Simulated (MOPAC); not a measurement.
# [SiF6]2− ([SiF6]2-) at PM3 (COSMO methanol)

What is the vertical ionisation energy of [SiF6]2− ([SiF6]2-) at PM3 (COSMO methanol)? 

Program for the calculation: MOPAC 23.2.5.

4 further runs of the same task are left out: 2 that didn't finish, 2 set aside as unsound or not needed.

### 1 The system as given

The species is [SiF6]2− (7 atoms), meant as a singlet with charge -2. SMILES: `F[Si-2](F)(F)(F)(F)F`. The shape is that of a GFN2-xTB optimisation.

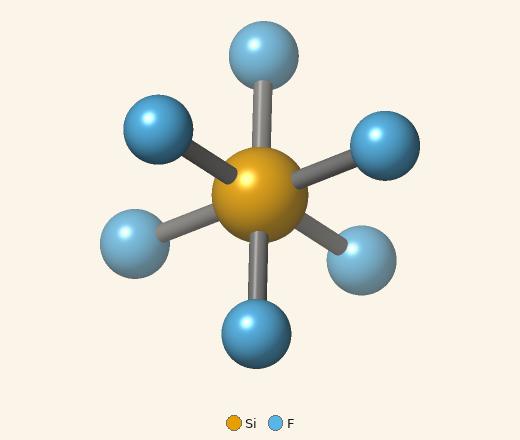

The structure, seen from a chosen angle (silicon amber, fluorine blue).

### 2 The energy at PM3 (COSMO methanol)

Input file mol.xyz:

```xyz
7
energy of F6Si
Si     0.000030    -0.000010     0.000920
F     -0.019850    -0.010940     1.697300
F      0.018890     0.009590    -1.697120
F      1.696860     0.006550     0.019920
F     -1.696890    -0.005300    -0.018530
F     -0.005380     1.697680     0.008910
F      0.006340    -1.697580    -0.011400
```

Input file calc.mop:

```
PM3 CHARGE=-2 EPS=32.6 MULLIK DISP 1SCF AUX(PRECISION=6) T=10M THREADS=1
energy of F6Si

Si  0.00003 1 -0.00001 1  0.00092 1
F  -0.01985 1 -0.01094 1  1.69730 1
F   0.01889 1  0.00959 1 -1.69712 1
F   1.69686 1  0.00655 1  0.01992 1
F  -1.69689 1 -0.00530 1 -0.01853 1
F  -0.00538 1  1.69768 1  0.00891 1
F   0.00634 1 -1.69758 1 -0.01140 1
```

Run with:

```sh
$ obabel mol.xyz -omop -xk "PM3 CHARGE=-2 EPS=32.6 MULLIK DISP 1SCF AUX(PRECISION=6) T=10M THREADS=1" -O calc.mop
$ mopac calc.mop
```

calc.out:

```text
MOPAC v23.2.5
PM3 CALCULATION RESULTS

 *  PM3        - The PM3 Hamiltonian to be used
 *
 *
 *
 *                 CHARGE ON SYSTEM = -2
 *
 *
 *
 *  EPS=32.6   - USE COSMO IMPLICIT SOLVATION MODEL
 *  1SCF       - DO 1 SCF AND THEN STOP
 *  THREADS=1  - MULTI-THREADING NOT USED
 *  AUX        - OUTPUT AUXILIARY INFORMATION
 *  DISP       - PRINT DISPERSION AND HYDROGEN BOND ENERGIES
 *  MULLIK     - THE MULLIKEN ANALYSIS TO BE PERFORMED
PM3 CHARGE=-2 EPS=32.6 MULLIK DISP 1SCF AUX(PRECISION=6) T=10M THREADS=1
 energy of F6Si

   ATOM   CHEMICAL          X               Y               Z
  NUMBER   SYMBOL      (ANGSTROMS)     (ANGSTROMS)     (ANGSTROMS)

     1      Si          0.00003000  *  -0.00001000  *   0.00092000  *
     2       F         -0.01985000  *  -0.01094000  *   1.69730000  *
     3       F          0.01889000  *   0.00959000  *  -1.69712000  *
     4       F          1.69686000  *   0.00655000  *   0.01992000  *
     5       F         -1.69689000  *  -0.00530000  *  -0.01853000  *
     6       F         -0.00538000  *   1.69768000  *   0.00891000  *
     7       F          0.00634000  *  -1.69758000  *  -0.01140000  *

          CARTESIAN COORDINATES

    NO.       ATOM           X           Y           Z

     1        Si          0.0000     -0.0000      0.0009
     2         F         -0.0198     -0.0109      1.6973
     3         F          0.0189      0.0096     -1.6971
     4         F          1.6969      0.0066      0.0199
     5         F         -1.6969     -0.0053     -0.0185
     6         F         -0.0054      1.6977      0.0089
     7         F          0.0063     -1.6976     -0.0114

           Empirical Formula: Si F6  =     7 atoms

      MOLECULAR POINT GROUP   :   Oh

      RHF CALCULATION, NO. OF DOUBLY OCCUPIED LEVELS = 24

 -------------------------------------------------------------------------------
 PM3 CHARGE=-2 EPS=32.6 MULLIK DISP 1SCF AUX(PRECISION=6) T=10M THREADS=1
 energy of F6Si

     1SCF WAS SPECIFIED, SO BFGS WAS NOT USED
     SCF FIELD WAS ACHIEVED

                              PM3 CALCULATION

          FINAL HEAT OF FORMATION =       -710.48688 KCAL/MOL =   -2972.67711 KJ/MOL

          TOTAL ENERGY            =     -63031.76385 KCAL/MOL = ELECTRONIC ENERGY + CORE-CORE REPULSION + SOLVATION ENERGY
          ENERGY OF ATOMS         =      62321.27697 KCAL/MOL
                              SUM =       -710.48688 KCAL/MOL
          DISPERSION ENERGY       =          0.00000 KCAL/MOL
                              SUM =       -710.48688 KCAL/MOL = FINAL HEAT OF FORMATION

          VAN DER WAALS AREA      =        116.33 SQUARE ANGSTROMS

          TOTAL ENERGY            =      -2733.31598 EV
          ELECTRONIC ENERGY       =      -2222.79482 EV
          CORE-CORE REPULSION     =       -510.52116 EV

          DIELECTRIC ENERGY       =         -9.39985 EV
          COSMO AREA              =        116.33 SQUARE ANGSTROMS
          COSMO VOLUME            =        106.12 CUBIC ANGSTROMS

          IONIZATION POTENTIAL    =         12.203524 EV
          HOMO LUMO ENERGIES (EV) =        -12.204  2.449
          NO. OF FILLED LEVELS    =         24
          MOLECULAR WEIGHT        =        142.0759         POINT GROUP:  Oh

          MOLECULAR DIMENSIONS (Angstroms)

            Atom       Atom       Distance
            F     7    F     6     3.39534
            F     2    F     3     3.39470
            F     4    F     5     3.39399

          SCF CALCULATIONS        =          2

          WALL-CLOCK TIME         =      0.008 SECONDS
          COMPUTATION TIME        =      0.008 SECONDS

   ATOM   CHEMICAL          X               Y               Z
  NUMBER   SYMBOL      (ANGSTROMS)     (ANGSTROMS)     (ANGSTROMS)

     1      Si          0.00003000  *  -0.00001000  *   0.00092000  *
     2       F         -0.01985000  *  -0.01094000  *   1.69730000  *
     3       F          0.01889000  *   0.00959000  *  -1.69712000  *
     4       F          1.69686000  *   0.00655000  *   0.01992000  *
     5       F         -1.69689000  *  -0.00530000  *  -0.01853000  *
     6       F         -0.00538000  *   1.69768000  *   0.00891000  *
     7       F          0.00634000  *  -1.69758000  *  -0.01140000  *

                             CARTESIAN COORDINATES

   1   Si        0.000030000    -0.000010000     0.000920000
   2    F       -0.019850000    -0.010940000     1.697300000
   3    F        0.018890000     0.009590000    -1.697120000
   4    F        1.696860000     0.006550000     0.019920000
   5    F       -1.696890000    -0.005300000    -0.018530000
   6    F       -0.005380000     1.697680000     0.008910000
   7    F        0.006340000    -1.697580000    -0.011400000

           Empirical Formula: Si F6  =     7 atoms

      MOLECULAR POINT GROUP   :   Oh

                  EIGENVALUES
 -22.07276 -21.84168 -21.83842 -21.83774 -15.69504 -15.69305 -15.46846 -15.00292
 -15.00171 -15.00143 -13.94091 -13.94034 -13.93906 -13.44359 -13.44203 -13.44070
 -13.07485 -13.07472 -13.07426 -12.89461 -12.89420 -12.89315 -12.20508 -12.20352
   2.44875   3.21949   3.22321   3.22402

              NET ATOMIC CHARGES AND DIPOLE CONTRIBUTIONS

  ATOM NO.   TYPE          CHARGE      No. of ELECS.   s-Pop       p-Pop
    1         Si           0.748857        3.2511     0.88993     2.36121
    2          F          -0.457362        7.4574     1.72811     5.72926
    3          F          -0.458738        7.4587     1.72919     5.72955
    4          F          -0.457986        7.4580     1.72851     5.72948
    5          F          -0.457844        7.4578     1.72846     5.72938
    6          F          -0.458481        7.4585     1.72893     5.72955
    7          F          -0.458446        7.4584     1.72888     5.72956
 DIPOLE           X         Y         Z       TOTAL
 POINT-CHG.    -0.001    -0.000     0.017     0.017
 HYBRID        -0.000     0.000     0.001     0.001
 SUM           -0.001    -0.000     0.018     0.019

          ATOMIC ORBITAL ELECTRON POPULATIONS

     Atom    s        px        py        pz
    1 Si   0.88993   0.78713   0.78702   0.78707
    2  F   1.72811   1.97091   1.97089   1.78746
    3  F   1.72919   1.97104   1.97103   1.78748
    4  F   1.72851   1.78756   1.97096   1.97096
    5  F   1.72846   1.78750   1.97094   1.97095
    6  F   1.72893   1.97104   1.78748   1.97103
    7  F   1.72888   1.97102   1.78751   1.97103

           MULLIKEN POPULATION ANALYSIS

        MULLIKEN POPULATIONS AND CHARGES

      NO.  ATOM   POPULATION      CHARGE
        1   Si     3.168803      0.831197
        2    F     7.471100     -0.471100
        3    F     7.472427     -0.472427
        4    F     7.471726     -0.471726
        5    F     7.471568     -0.471568
        6    F     7.472204     -0.472204
        7    F     7.472172     -0.472172

 *                    *
 * JOB ENDED NORMALLY *
 *                    *

 TOTAL JOB TIME:             0.02 SECONDS

 == MOPAC DONE ==
```

Run time: 0.04 s. Hardware: 1 thread of Arm Neoverse V2, shared host.

### 3 Doublet [SiF6]−

mol.xyz: that of step 2 with these lines changed.

```diff
@@ -1,3 +1,3 @@
 7
-energy of F6Si
+PM3 energy
 Si     0.000030    -0.000010     0.000920
```

calc.mop: that of step 2 with these lines changed.

```diff
@@ -1,3 +1,3 @@
-PM3 CHARGE=-2 EPS=32.6 MULLIK DISP 1SCF AUX(PRECISION=6) T=10M THREADS=1
-energy of F6Si
+PM3 DISP CHARGE=-1 DOUBLET EPS=32.6 MULLIK 1SCF AUX(PRECISION=6) THREADS=1
+PM3 energy
```

Run with:

```sh
$ obabel mol.xyz -omop -xk "PM3 DISP CHARGE=-1 DOUBLET EPS=32.6 MULLIK 1SCF AUX(PRECISION=6) THREADS=1" -O calc.mop
$ mopac calc.mop
```

calc.out:

```text
MOPAC v23.2.5
PM3 CALCULATION RESULTS
[...]
           Empirical Formula: Si F6  =     7 atoms
      MOLECULAR POINT GROUP   :   Oh
[...]
     SCF FIELD WAS ACHIEVED
[...]
                              SUM =       -506.78138 KCAL/MOL = FINAL HEAT OF FORMATION
          VAN DER WAALS AREA      =        116.33 SQUARE ANGSTROMS
          TOTAL ENERGY            =      -2724.48247 EV
          ELECTRONIC ENERGY       =      -2213.96131 EV
          CORE-CORE REPULSION     =       -510.52116 EV
          DIELECTRIC ENERGY       =         -2.87164 EV
          COSMO AREA              =        116.33 SQUARE ANGSTROMS
          COSMO VOLUME            =        106.12 CUBIC ANGSTROMS
          IONIZATION POTENTIAL    =         12.837237 EV
          ALPHA SOMO LUMO (EV)    =        -12.939  0.853
          BETA  SOMO LUMO (EV)    =        -12.837 -4.560
[...]
                             CARTESIAN COORDINATES
   1   Si        0.000030000    -0.000010000     0.000920000
   2    F       -0.019850000    -0.010940000     1.697300000
   3    F        0.018890000     0.009590000    -1.697120000
   4    F        1.696860000     0.006550000     0.019920000
   5    F       -1.696890000    -0.005300000    -0.018530000
   6    F       -0.005380000     1.697680000     0.008910000
   7    F        0.006340000    -1.697580000    -0.011400000
           Empirical Formula: Si F6  =     7 atoms
      MOLECULAR POINT GROUP   :   Oh
[...]
              NET ATOMIC CHARGES AND DIPOLE CONTRIBUTIONS
  ATOM NO.   TYPE          CHARGE      No. of ELECS.   s-Pop       p-Pop
    1         Si           0.957103        3.0429     0.84171     2.20118
    2          F          -0.431094        7.4311     1.70465     5.72645
    3          F           0.219832        6.7802     1.87476     4.90540
    4          F          -0.431453        7.4315     1.72913     5.70232
    5          F          -0.429054        7.4291     1.72943     5.69962
    6          F          -0.442792        7.4428     1.72904     5.71375
    7          F          -0.442542        7.4425     1.72896     5.71358
 DIPOLE           X         Y         Z       TOTAL
 POINT-CHG.     0.040     0.028    -5.300     5.300
 HYBRID         0.014     0.004    -0.541     0.541
 SUM            0.054     0.031    -5.840     5.841
[...]
                    (S**2)  =    0.750477
[...]
 * JOB ENDED NORMALLY *
[...]
```

Wall time 0.2 s (1 thread of Arm Neoverse V2, shared host).

### 4 Results

At PM3 (COSMO methanol):

| quantity | value |
| --- | --- |
| singlet [SiF6]2−: total energy | -100.44751 Eh |
| singlet [SiF6]2−: HOMO energy | -12.20 eV |
| singlet [SiF6]2−: LUMO energy | 2.45 eV |
| singlet [SiF6]2−: HOMO–LUMO gap | 14.65 eV |
| singlet [SiF6]2−: heat of formation | -710.5 kcal/mol |
| doublet [SiF6]−: total energy | -100.12288 Eh |
| doublet [SiF6]−: HOMO energy (over α and β) | -12.84 eV |
| doublet [SiF6]−: LUMO energy (over α and β) | -4.56 eV |
| doublet [SiF6]−: heat of formation | -506.8 kcal/mol |
| doublet [SiF6]−: ⟨S²⟩ | 0.750 |
| vertical detachment energy (to the doublet anion) | 8.834 eV |

**Reading.** The vertical ionisation energy comes to 8.83 eV (852 kJ/mol). The continuum is in equilibrium with both charges, so this lies below a true vertical value in solution, where the slow polarisation stays frozen. Mulliken charges (singlet [SiF6]2−) run from -0.47 on F3 to +0.83 on Si1.
